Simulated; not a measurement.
**Molecular dynamics of CH4BClO (part 1 of 3)**

- system: CH4BClO
- method: RKS LDA/def2-SVP

It belongs to a series of runs on one base structure; here: dynamics from the last frame of an earlier run.

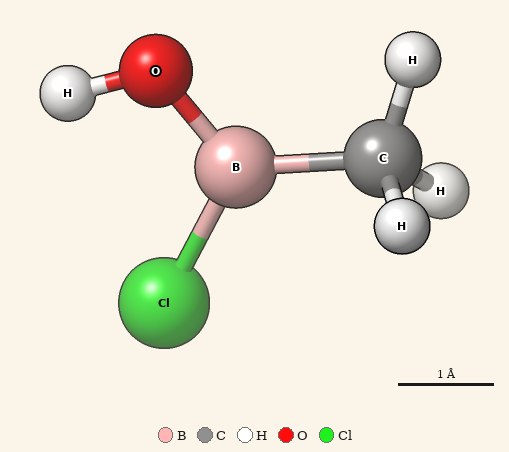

*The input geometry (ball-and-stick view, seen at a tilt).*

Bond lengths as drawn: B–C 1.57 Å, B–Cl 1.77 Å, B–O 1.35 Å, C–H 1.12 to 1.14 Å and H–O 0.98 Å.

### Input file
```yaml
crystal:
  periodic: [false, false, false]
  atoms:
    - { symbol: B, position_ang: [0.113902, -0.14012, 0.121655] }
    - { symbol: C, position_ang: [-0.019629, 0.009733, 1.679278] }
    - { symbol: H, position_ang: [-0.986343, -0.377979, 2.079707] }
    - { symbol: H, position_ang: [0.822058, -0.495847, 2.221371] }
    - { symbol: H, position_ang: [0.006739, 1.130448, 1.877566] }
    - { symbol: O, position_ang: [1.228131, -0.631048, -0.462564] }
    - { symbol: H, position_ang: [1.141204, -0.638895, -1.438171] }
    - { symbol: Cl, position_ang: [-1.192759, 0.305333, -0.986275] }
basis:
  gaussian: { orbitals: def2-SVP }
hamiltonian:
  xc: lda
md:
  timestep: 0.5
  n_steps: 250
  ensemble: nvt_langevin
  temperature: 50.0
  initial_velocities: maxwell_boltzmann
  seed: 316533
  friction: 0.05
```

Hardware: 2 threads of Arm Neoverse V2, 24 GiB of memory available, shared host.

Command:
```bash
dft run input.yaml --threads 2 --pin off --max-ram 3072MiB --backend cpu --events-out ev --progress --plain --runs-dir out
```

### Log
```
Engine: dft, aarch64-unknown-linux-gnu
Functional definition: SPW92
  exchange = slater_x
  correlation = pw_c
882 factors; their error is unknown
mean field evaluation 1: about -16260.7704 eV, gradient 7.0e1 eV
mean field evaluation 2: about -16233.9068 eV, gradient 1.3e2 eV
mean field evaluation 4: about -16271.0601 eV, gradient 8.1e0 eV
mean field evaluation 8: about -16271.2060 eV, gradient 1.7e-1 eV
mean field evaluation 16: about -16271.1730 eV, gradient 3.7e-5 eV
mean field -16271.17297952 eV, -597.9545780001 hartree, gradient 3.7e-5 eV, S^2 0.000000; 0 other end points of the search recorded, 0 dependent functions left out
the calculation of the forces begins
reference -16271.17300668 eV, -597.9545789983 hartree; 20, 20 occupied and 60, 60 virtual orbitals, 882 factors
md step     0: t =     0.00 fs  T =    43.7 K  F+E_penalty+E_count = -16271.17297952 eV  E_kin = 0.045241 eV  (25 SCF iters)
these checks for a lower state are left out or cut short: starts, cluster_reference, orbital_swaps, neighbouring_geometries, increment
882 factors; their error is unknown
mean field -16271.16902097 eV, -597.9544325260 hartree, gradient 1.2e-5 eV, S^2 0.000000; 0 other end points of the search recorded, 0 dependent functions left out
the calculation of the forces begins
reference -16271.16904807 eV, -597.9544335220 hartree; 20, 20 occupied and 60, 60 virtual orbitals, 882 factors
md step     1: t =     0.50 fs  T =    47.4 K  F+E_penalty+E_count = -16271.16902097 eV  E_kin = 0.049028 eV  (29 SCF iters)
[... from here on the SCF iterations and repeated set-up lines of each step are left out, up to the last step ...]
md step     2: t =     1.00 fs  T =    39.0 K  F+E_penalty+E_count = -16271.16458751 eV  E_kin = 0.040371 eV  (29 SCF iters)
md step     3: t =     1.50 fs  T =    35.0 K  F+E_penalty+E_count = -16271.16338563 eV  E_kin = 0.036181 eV  (29 SCF iters)
md step     4: t =     2.00 fs  T =    34.1 K  F+E_penalty+E_count = -16271.16605441 eV  E_kin = 0.035221 eV  (30 SCF iters)
md step     5: t =     2.50 fs  T =    39.7 K  F+E_penalty+E_count = -16271.17103936 eV  E_kin = 0.041048 eV  (30 SCF iters)
md step     6: t =     3.00 fs  T =    42.4 K  F+E_penalty+E_count = -16271.17694237 eV  E_kin = 0.043829 eV  (28 SCF iters)
md step     7: t =     3.50 fs  T =    52.2 K  F+E_penalty+E_count = -16271.18223172 eV  E_kin = 0.053987 eV  (28 SCF iters)
md step     8: t =     4.00 fs  T =    59.1 K  F+E_penalty+E_count = -16271.18414434 eV  E_kin = 0.061137 eV  (28 SCF iters)
md step     9: t =     4.50 fs  T =    55.3 K  F+E_penalty+E_count = -16271.18088146 eV  E_kin = 0.057218 eV  (28 SCF iters)
md step    10: t =     5.00 fs  T =    45.4 K  F+E_penalty+E_count = -16271.17382367 eV  E_kin = 0.046967 eV  (28 SCF iters)
md step    11: t =     5.50 fs  T =    35.8 K  F+E_penalty+E_count = -16271.16577920 eV  E_kin = 0.037052 eV  (28 SCF iters)
md step    12: t =     6.00 fs  T =    30.2 K  F+E_penalty+E_count = -16271.16049301 eV  E_kin = 0.031195 eV  (28 SCF iters)
md step    13: t =     6.50 fs  T =    35.7 K  F+E_penalty+E_count = -16271.15920332 eV  E_kin = 0.036916 eV  (28 SCF iters)
md step    14: t =     7.00 fs  T =    43.0 K  F+E_penalty+E_count = -16271.16238064 eV  E_kin = 0.044422 eV  (28 SCF iters)
md step    15: t =     7.50 fs  T =    44.0 K  F+E_penalty+E_count = -16271.16954038 eV  E_kin = 0.045507 eV  (28 SCF iters)
md step    16: t =     8.00 fs  T =    50.8 K  F+E_penalty+E_count = -16271.17770677 eV  E_kin = 0.052501 eV  (28 SCF iters)
md step    17: t =     8.50 fs  T =    59.8 K  F+E_penalty+E_count = -16271.18458838 eV  E_kin = 0.061874 eV  (26 SCF iters)
md step    18: t =     9.00 fs  T =    67.2 K  F+E_penalty+E_count = -16271.18830685 eV  E_kin = 0.069540 eV  (28 SCF iters)
md step    19: t =     9.50 fs  T =    69.1 K  F+E_penalty+E_count = -16271.18662953 eV  E_kin = 0.071497 eV  (29 SCF iters)
md step    20: t =    10.00 fs  T =    55.6 K  F+E_penalty+E_count = -16271.17983375 eV  E_kin = 0.057462 eV  (29 SCF iters)
md step    21: t =    10.50 fs  T =    41.5 K  F+E_penalty+E_count = -16271.17113403 eV  E_kin = 0.042918 eV  (29 SCF iters)
md step    22: t =    11.00 fs  T =    37.0 K  F+E_penalty+E_count = -16271.16340070 eV  E_kin = 0.038309 eV  (29 SCF iters)
md step    23: t =    11.50 fs  T =    36.0 K  F+E_penalty+E_count = -16271.15912287 eV  E_kin = 0.037208 eV  (30 SCF iters)
md step    24: t =    12.00 fs  T =    37.1 K  F+E_penalty+E_count = -16271.16008885 eV  E_kin = 0.038374 eV  (29 SCF iters)
md step    25: t =    12.50 fs  T =    43.1 K  F+E_penalty+E_count = -16271.16519854 eV  E_kin = 0.044592 eV  (29 SCF iters)
md step    26: t =    13.00 fs  T =    52.0 K  F+E_penalty+E_count = -16271.17190457 eV  E_kin = 0.053799 eV  (29 SCF iters)
md step    27: t =    13.50 fs  T =    60.7 K  F+E_penalty+E_count = -16271.17643431 eV  E_kin = 0.062763 eV  (28 SCF iters)
md step    28: t =    14.00 fs  T =    59.5 K  F+E_penalty+E_count = -16271.17671755 eV  E_kin = 0.061533 eV  (29 SCF iters)
md step    29: t =    14.50 fs  T =    50.1 K  F+E_penalty+E_count = -16271.17307467 eV  E_kin = 0.051856 eV  (28 SCF iters)
md step    30: t =    15.00 fs  T =    52.4 K  F+E_penalty+E_count = -16271.16598250 eV  E_kin = 0.054224 eV  (28 SCF iters)
md step    31: t =    15.50 fs  T =    44.6 K  F+E_penalty+E_count = -16271.15710433 eV  E_kin = 0.046136 eV  (28 SCF iters)
md step    32: t =    16.00 fs  T =    36.6 K  F+E_penalty+E_count = -16271.14967832 eV  E_kin = 0.037869 eV  (28 SCF iters)
md step    33: t =    16.50 fs  T =    30.8 K  F+E_penalty+E_count = -16271.14573999 eV  E_kin = 0.031854 eV  (29 SCF iters)
md step    34: t =    17.00 fs  T =    36.4 K  F+E_penalty+E_count = -16271.14533023 eV  E_kin = 0.037604 eV  (28 SCF iters)
md step    35: t =    17.50 fs  T =    47.6 K  F+E_penalty+E_count = -16271.14915620 eV  E_kin = 0.049245 eV  (28 SCF iters)
md step    36: t =    18.00 fs  T =    57.6 K  F+E_penalty+E_count = -16271.15586747 eV  E_kin = 0.059569 eV  (27 SCF iters)
md step    37: t =    18.50 fs  T =    57.0 K  F+E_penalty+E_count = -16271.16105803 eV  E_kin = 0.058947 eV  (28 SCF iters)
md step    38: t =    19.00 fs  T =    61.0 K  F+E_penalty+E_count = -16271.16267657 eV  E_kin = 0.063067 eV  (29 SCF iters)
md step    39: t =    19.50 fs  T =    55.3 K  F+E_penalty+E_count = -16271.16004240 eV  E_kin = 0.057231 eV  (28 SCF iters)
md step    40: t =    20.00 fs  T =    50.5 K  F+E_penalty+E_count = -16271.15516707 eV  E_kin = 0.052210 eV  (28 SCF iters)
md step    41: t =    20.50 fs  T =    46.0 K  F+E_penalty+E_count = -16271.15013637 eV  E_kin = 0.047517 eV  (29 SCF iters)
md step    42: t =    21.00 fs  T =    47.1 K  F+E_penalty+E_count = -16271.14541583 eV  E_kin = 0.048685 eV  (29 SCF iters)
md step    43: t =    21.50 fs  T =    43.6 K  F+E_penalty+E_count = -16271.14138789 eV  E_kin = 0.045042 eV  (31 SCF iters)
md step    44: t =    22.00 fs  T =    40.2 K  F+E_penalty+E_count = -16271.13853096 eV  E_kin = 0.041528 eV  (30 SCF iters)
md step    45: t =    22.50 fs  T =    36.8 K  F+E_penalty+E_count = -16271.13750422 eV  E_kin = 0.038011 eV  (29 SCF iters)
md step    46: t =    23.00 fs  T =    41.0 K  F+E_penalty+E_count = -16271.13864180 eV  E_kin = 0.042440 eV  (29 SCF iters)
md step    47: t =    23.50 fs  T =    40.9 K  F+E_penalty+E_count = -16271.14040481 eV  E_kin = 0.042325 eV  (29 SCF iters)
md step    48: t =    24.00 fs  T =    41.1 K  F+E_penalty+E_count = -16271.14317072 eV  E_kin = 0.042509 eV  (29 SCF iters)
md step    49: t =    24.50 fs  T =    45.4 K  F+E_penalty+E_count = -16271.14892050 eV  E_kin = 0.046930 eV  (29 SCF iters)
md step    50: t =    25.00 fs  T =    49.1 K  F+E_penalty+E_count = -16271.15650006 eV  E_kin = 0.050818 eV  (28 SCF iters)
md step    51: t =    25.50 fs  T =    51.7 K  F+E_penalty+E_count = -16271.16419446 eV  E_kin = 0.053463 eV  (28 SCF iters)
md step    52: t =    26.00 fs  T =    54.1 K  F+E_penalty+E_count = -16271.16939672 eV  E_kin = 0.055936 eV  (28 SCF iters)
md step    53: t =    26.50 fs  T =    59.3 K  F+E_penalty+E_count = -16271.17015686 eV  E_kin = 0.061337 eV  (28 SCF iters)
md step    54: t =    27.00 fs  T =    59.1 K  F+E_penalty+E_count = -16271.16686008 eV  E_kin = 0.061118 eV  (28 SCF iters)
md step    55: t =    27.50 fs  T =    61.4 K  F+E_penalty+E_count = -16271.16093104 eV  E_kin = 0.063447 eV  (26 SCF iters)
md step    56: t =    28.00 fs  T =    59.8 K  F+E_penalty+E_count = -16271.15516638 eV  E_kin = 0.061850 eV  (28 SCF iters)
md step    57: t =    28.50 fs  T =    54.4 K  F+E_penalty+E_count = -16271.15389273 eV  E_kin = 0.056215 eV  (28 SCF iters)
md step    58: t =    29.00 fs  T =    54.9 K  F+E_penalty+E_count = -16271.15841005 eV  E_kin = 0.056793 eV  (28 SCF iters)
md step    59: t =    29.50 fs  T =    60.8 K  F+E_penalty+E_count = -16271.16763425 eV  E_kin = 0.062889 eV  (28 SCF iters)
md step    60: t =    30.00 fs  T =    68.5 K  F+E_penalty+E_count = -16271.17846834 eV  E_kin = 0.070815 eV  (28 SCF iters)
md step    61: t =    30.50 fs  T =    70.1 K  F+E_penalty+E_count = -16271.18650731 eV  E_kin = 0.072504 eV  (28 SCF iters)
md step    62: t =    31.00 fs  T =    74.4 K  F+E_penalty+E_count = -16271.18927055 eV  E_kin = 0.076900 eV  (28 SCF iters)
md step    63: t =    31.50 fs  T =    70.8 K  F+E_penalty+E_count = -16271.18587187 eV  E_kin = 0.073223 eV  (28 SCF iters)
md step    64: t =    32.00 fs  T =    68.5 K  F+E_penalty+E_count = -16271.17745595 eV  E_kin = 0.070841 eV  (28 SCF iters)
md step    65: t =    32.50 fs  T =    51.2 K  F+E_penalty+E_count = -16271.16684961 eV  E_kin = 0.052973 eV  (28 SCF iters)
md step    66: t =    33.00 fs  T =    38.5 K  F+E_penalty+E_count = -16271.15748052 eV  E_kin = 0.039843 eV  (29 SCF iters)
md step    67: t =    33.50 fs  T =    31.6 K  F+E_penalty+E_count = -16271.15212776 eV  E_kin = 0.032647 eV  (22 SCF iters)
md step    68: t =    34.00 fs  T =    29.7 K  F+E_penalty+E_count = -16271.15186233 eV  E_kin = 0.030712 eV  (28 SCF iters)
md step    69: t =    34.50 fs  T =    30.9 K  F+E_penalty+E_count = -16271.15505583 eV  E_kin = 0.031945 eV  (30 SCF iters)
md step    70: t =    35.00 fs  T =    37.8 K  F+E_penalty+E_count = -16271.16039733 eV  E_kin = 0.039130 eV  (29 SCF iters)
md step    71: t =    35.50 fs  T =    42.2 K  F+E_penalty+E_count = -16271.16594777 eV  E_kin = 0.043652 eV  (29 SCF iters)
md step    72: t =    36.00 fs  T =    47.4 K  F+E_penalty+E_count = -16271.17055451 eV  E_kin = 0.049001 eV  (29 SCF iters)
md step    73: t =    36.50 fs  T =    43.6 K  F+E_penalty+E_count = -16271.17394633 eV  E_kin = 0.045036 eV  (28 SCF iters)
md step    74: t =    37.00 fs  T =    49.6 K  F+E_penalty+E_count = -16271.17545088 eV  E_kin = 0.051340 eV  (26 SCF iters)
md step    75: t =    37.50 fs  T =    49.9 K  F+E_penalty+E_count = -16271.17477236 eV  E_kin = 0.051581 eV  (28 SCF iters)
md step    76: t =    38.00 fs  T =    53.8 K  F+E_penalty+E_count = -16271.17271802 eV  E_kin = 0.055595 eV  (28 SCF iters)
md step    77: t =    38.50 fs  T =    47.1 K  F+E_penalty+E_count = -16271.17083929 eV  E_kin = 0.048670 eV  (28 SCF iters)
md step    78: t =    39.00 fs  T =    49.2 K  F+E_penalty+E_count = -16271.16998940 eV  E_kin = 0.050917 eV  (28 SCF iters)
md step    79: t =    39.50 fs  T =    45.2 K  F+E_penalty+E_count = -16271.17038879 eV  E_kin = 0.046738 eV  (28 SCF iters)
md step    80: t =    40.00 fs  T =    44.9 K  F+E_penalty+E_count = -16271.17188450 eV  E_kin = 0.046426 eV  (28 SCF iters)
md step    81: t =    40.50 fs  T =    46.3 K  F+E_penalty+E_count = -16271.17423055 eV  E_kin = 0.047886 eV  (28 SCF iters)
md step    82: t =    41.00 fs  T =    47.3 K  F+E_penalty+E_count = -16271.17750999 eV  E_kin = 0.048899 eV  (28 SCF iters)
md step    83: t =    41.50 fs  T =    54.1 K  F+E_penalty+E_count = -16271.18065642 eV  E_kin = 0.055925 eV  (29 SCF iters)
md step    84: t =    42.00 fs  T =    66.5 K  F+E_penalty+E_count = -16271.18297354 eV  E_kin = 0.068752 eV  (28 SCF iters)
md step    85: t =    42.50 fs  T =    73.1 K  F+E_penalty+E_count = -16271.18387818 eV  E_kin = 0.075611 eV  (29 SCF iters)
md step    86: t =    43.00 fs  T =    68.3 K  F+E_penalty+E_count = -16271.18301054 eV  E_kin = 0.070670 eV  (28 SCF iters)
md step    87: t =    43.50 fs  T =    69.6 K  F+E_penalty+E_count = -16271.18065329 eV  E_kin = 0.071927 eV  (28 SCF iters)
md step    88: t =    44.00 fs  T =    73.7 K  F+E_penalty+E_count = -16271.17784617 eV  E_kin = 0.076171 eV  (29 SCF iters)
md step    89: t =    44.50 fs  T =    79.8 K  F+E_penalty+E_count = -16271.17608207 eV  E_kin = 0.082469 eV  (28 SCF iters)
md step    90: t =    45.00 fs  T =    76.8 K  F+E_penalty+E_count = -16271.17625186 eV  E_kin = 0.079404 eV  (29 SCF iters)
md step    91: t =    45.50 fs  T =    71.2 K  F+E_penalty+E_count = -16271.17771629 eV  E_kin = 0.073652 eV  (28 SCF iters)
md step    92: t =    46.00 fs  T =    71.1 K  F+E_penalty+E_count = -16271.17905828 eV  E_kin = 0.073515 eV  (28 SCF iters)
md step    93: t =    46.50 fs  T =    66.6 K  F+E_penalty+E_count = -16271.18023881 eV  E_kin = 0.068867 eV  (26 SCF iters)
md step    94: t =    47.00 fs  T =    59.0 K  F+E_penalty+E_count = -16271.18152868 eV  E_kin = 0.061047 eV  (28 SCF iters)
md step    95: t =    47.50 fs  T =    53.7 K  F+E_penalty+E_count = -16271.18256136 eV  E_kin = 0.055521 eV  (28 SCF iters)
md step    96: t =    48.00 fs  T =    56.7 K  F+E_penalty+E_count = -16271.18339813 eV  E_kin = 0.058632 eV  (28 SCF iters)
md step    97: t =    48.50 fs  T =    52.8 K  F+E_penalty+E_count = -16271.18389486 eV  E_kin = 0.054552 eV  (29 SCF iters)
md step    98: t =    49.00 fs  T =    47.7 K  F+E_penalty+E_count = -16271.18407042 eV  E_kin = 0.049290 eV  (28 SCF iters)
md step    99: t =    49.50 fs  T =    46.8 K  F+E_penalty+E_count = -16271.18432962 eV  E_kin = 0.048414 eV  (28 SCF iters)
md step   100: t =    50.00 fs  T =    50.3 K  F+E_penalty+E_count = -16271.18422712 eV  E_kin = 0.052010 eV  (28 SCF iters)
md step   101: t =    50.50 fs  T =    57.3 K  F+E_penalty+E_count = -16271.18362917 eV  E_kin = 0.059240 eV  (28 SCF iters)
md step   102: t =    51.00 fs  T =    57.6 K  F+E_penalty+E_count = -16271.18333170 eV  E_kin = 0.059555 eV  (28 SCF iters)
md step   103: t =    51.50 fs  T =    59.7 K  F+E_penalty+E_count = -16271.18412628 eV  E_kin = 0.061727 eV  (28 SCF iters)
md step   104: t =    52.00 fs  T =    69.8 K  F+E_penalty+E_count = -16271.18618312 eV  E_kin = 0.072191 eV  (28 SCF iters)
md step   105: t =    52.50 fs  T =    69.4 K  F+E_penalty+E_count = -16271.18869160 eV  E_kin = 0.071767 eV  (28 SCF iters)
md step   106: t =    53.00 fs  T =    69.0 K  F+E_penalty+E_count = -16271.19122123 eV  E_kin = 0.071370 eV  (29 SCF iters)
md step   107: t =    53.50 fs  T =    65.6 K  F+E_penalty+E_count = -16271.19300655 eV  E_kin = 0.067833 eV  (28 SCF iters)
md step   108: t =    54.00 fs  T =    51.5 K  F+E_penalty+E_count = -16271.19316898 eV  E_kin = 0.053216 eV  (28 SCF iters)
md step   109: t =    54.50 fs  T =    52.2 K  F+E_penalty+E_count = -16271.19201136 eV  E_kin = 0.054004 eV  (28 SCF iters)
md step   110: t =    55.00 fs  T =    39.9 K  F+E_penalty+E_count = -16271.18947893 eV  E_kin = 0.041249 eV  (28 SCF iters)
md step   111: t =    55.50 fs  T =    41.6 K  F+E_penalty+E_count = -16271.18622417 eV  E_kin = 0.043047 eV  (28 SCF iters)
md step   112: t =    56.00 fs  T =    30.4 K  F+E_penalty+E_count = -16271.18296319 eV  E_kin = 0.031479 eV  (26 SCF iters)
md step   113: t =    56.50 fs  T =    24.2 K  F+E_penalty+E_count = -16271.18094272 eV  E_kin = 0.025001 eV  (28 SCF iters)
md step   114: t =    57.00 fs  T =    29.4 K  F+E_penalty+E_count = -16271.18110405 eV  E_kin = 0.030384 eV  (23 SCF iters)
md step   115: t =    57.50 fs  T =    32.8 K  F+E_penalty+E_count = -16271.18316254 eV  E_kin = 0.033931 eV  (29 SCF iters)
md step   116: t =    58.00 fs  T =    31.8 K  F+E_penalty+E_count = -16271.18580812 eV  E_kin = 0.032913 eV  (28 SCF iters)
md step   117: t =    58.50 fs  T =    40.0 K  F+E_penalty+E_count = -16271.18818341 eV  E_kin = 0.041358 eV  (28 SCF iters)
md step   118: t =    59.00 fs  T =    43.0 K  F+E_penalty+E_count = -16271.18827597 eV  E_kin = 0.044487 eV  (28 SCF iters)
md step   119: t =    59.50 fs  T =    37.2 K  F+E_penalty+E_count = -16271.18545497 eV  E_kin = 0.038447 eV  (28 SCF iters)
md step   120: t =    60.00 fs  T =    38.0 K  F+E_penalty+E_count = -16271.18157548 eV  E_kin = 0.039295 eV  (28 SCF iters)
md step   121: t =    60.50 fs  T =    32.3 K  F+E_penalty+E_count = -16271.17883122 eV  E_kin = 0.033435 eV  (28 SCF iters)
md step   122: t =    61.00 fs  T =    38.9 K  F+E_penalty+E_count = -16271.17880733 eV  E_kin = 0.040249 eV  (21 SCF iters)
md step   123: t =    61.50 fs  T =    36.2 K  F+E_penalty+E_count = -16271.18073507 eV  E_kin = 0.037426 eV  (22 SCF iters)
md step   124: t =    62.00 fs  T =    39.7 K  F+E_penalty+E_count = -16271.18352130 eV  E_kin = 0.041103 eV  (29 SCF iters)
md step   125: t =    62.50 fs  T =    40.1 K  F+E_penalty+E_count = -16271.18614214 eV  E_kin = 0.041490 eV  (29 SCF iters)
md step   126: t =    63.00 fs  T =    42.6 K  F+E_penalty+E_count = -16271.18703804 eV  E_kin = 0.044103 eV  (28 SCF iters)
md step   127: t =    63.50 fs  T =    42.1 K  F+E_penalty+E_count = -16271.18548924 eV  E_kin = 0.043552 eV  (28 SCF iters)
md step   128: t =    64.00 fs  T =    42.0 K  F+E_penalty+E_count = -16271.18189381 eV  E_kin = 0.043393 eV  (28 SCF iters)
md step   129: t =    64.50 fs  T =    36.7 K  F+E_penalty+E_count = -16271.17775776 eV  E_kin = 0.037954 eV  (29 SCF iters)
md step   130: t =    65.00 fs  T =    31.3 K  F+E_penalty+E_count = -16271.17567489 eV  E_kin = 0.032329 eV  (22 SCF iters)
md step   131: t =    65.50 fs  T =    32.8 K  F+E_penalty+E_count = -16271.17714834 eV  E_kin = 0.033959 eV  (22 SCF iters)
md step   132: t =    66.00 fs  T =    37.8 K  F+E_penalty+E_count = -16271.18125098 eV  E_kin = 0.039129 eV  (26 SCF iters)
md step   133: t =    66.50 fs  T =    34.8 K  F+E_penalty+E_count = -16271.18529291 eV  E_kin = 0.035957 eV  (29 SCF iters)
md step   134: t =    67.00 fs  T =    36.7 K  F+E_penalty+E_count = -16271.18770569 eV  E_kin = 0.037920 eV  (29 SCF iters)
```

Timing: the LDA/def2-SVP dynamics run behind this (8 atoms in its input) needed 2.2 min of wall time on 2 threads of Arm Neoverse V2. The machine was shared with other jobs. The program was a development build.
